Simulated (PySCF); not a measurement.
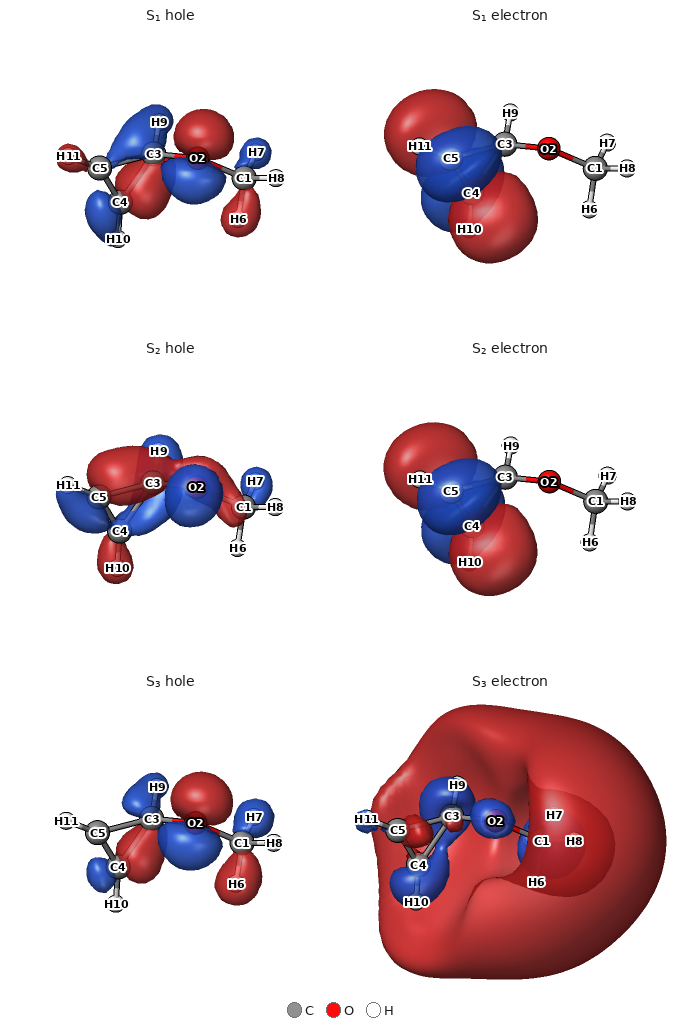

Figure. C₄H₆O, SMILES `COC1C=C1`. Leading natural transition orbitals (TDA singlet states).

PySCF calculation, B3LYP/def2-SVPD, gas phase; geometry: GFN2-xTB. No frequency check shows the geometry to be a minimum.

The calculation's input:

```python
import numpy as np
from pyscf import gto, scf, dft, tdscf
from pyscf.scf import atom_ks, atom_hf
from scipy.linalg import block_diag

def solve(mol, dm0=None, hcore=None):
    mf = (dft.UKS if mol.spin else dft.RKS)(mol, xc='b3lyp')
    mf.grids.level = 3
    mf = mf.density_fit(auxbasis='def2-universal-jkfit')
    mf.conv_tol, mf.max_cycle = 1e-8, 80
    if hcore is not None:
        mf.get_hcore = lambda *args: hcore
    mf.kernel(dm0)
    if not mf.converged:
        mf = mf.newton().run(mf.mo_coeff, mf.mo_occ, max_cycle=30)
    assert mf.converged, 'SCF not converged'
    return mf

mol = gto.M(atom='''
C      1.86919    -0.27502     0.05264
O      0.78492     0.60225     0.24379
C     -0.35940     0.22624    -0.47521
C     -1.27343    -0.83364     0.05952
C     -1.68809     0.39685     0.16910
H      1.63861    -1.28147     0.42147
H      2.14143    -0.34137    -1.00804
H      2.70512     0.13459     0.61602
H     -0.23209     0.34834    -1.55298
H     -1.41622    -1.87108     0.23807
H     -2.40581     1.10637     0.49883
''', basis='def2-svpd', charge=0, spin=0, verbose=4)
mf = solve(mol)
td = mf.TDA()
td.nstates, td.singlet, td.conv_tol = 5, True, 1e-5
td.kernel()
td.analyze()
x, y = np.array([p[0] for p in td.xy]), np.array([p[1] + 0 * p[0] for p in td.xy])
f, mu = td.oscillator_strength(), td.transition_dipole()
nto = [td.get_nto(state=i + 1, verbose=4) for i in range(len(td.e))]
# spherically averaged free atoms, for the promolecule
atm = atom_ks.get_atm_nrks(mol, xc='b3lyp')
pro = block_diag(*[(atm[a[0]][2] * atm[a[0]][3]) @ atm[a[0]][2].T for a in mol._atom])
np.savez('result.npz', e=td.e, f=f, ok=td.converged, w=[n[0] for n in nto], nto=[n[1] for n in nto], x=x, y=y, c=mf.mo_coeff, occ=mf.mo_occ, eps=mf.mo_energy, pro=pro, mu=mu)
```

Launched as:

```sh
OMP_NUM_THREADS=1 python input.py
```

The run took 3.1 min on 1 thread of Intel(R) Xeon(R) Platinum 8375C CPU @ 2.90GHz (Ice Lake), on a shared host, peak memory 0.75 GiB.

Describe these excited states.

By state:
- S₁: 5.50 eV (225 nm), f = 0.002 (very weak); the leading pair carries 100 %; hole on O2 (45 %), C3 and C4 (15 % each) and C1 (6 %), electron on C4 and C5 (37 % each), H10 and H11 (8 % each) and C3 (6 %); their centroids lie 1.7 Å apart.
- S₂: 6.28 eV (197 nm), f = 0.005; the leading pair carries 100 %; hole on O2 (31 %), C3 (23 %) and C5 (18 %), electron on C4 and C5 (37 % each), H10 and H11 (8 % each) and C3 (6 %); their centroids lie 1.4 Å apart.
- S₃: 6.87 eV (181 nm), f = 0.015, diffuse (Rydberg-like) orbital; the leading pair carries 100 %; hole on O2 (54 %), C3 and C4 (10 % each) and C1 (8 %), electron on H6 and H7 (16 % each), H8 (14 %) and C1 (13 %) (atom shares of so diffuse an orbital are rough); their centroids lie 1.3 Å apart.
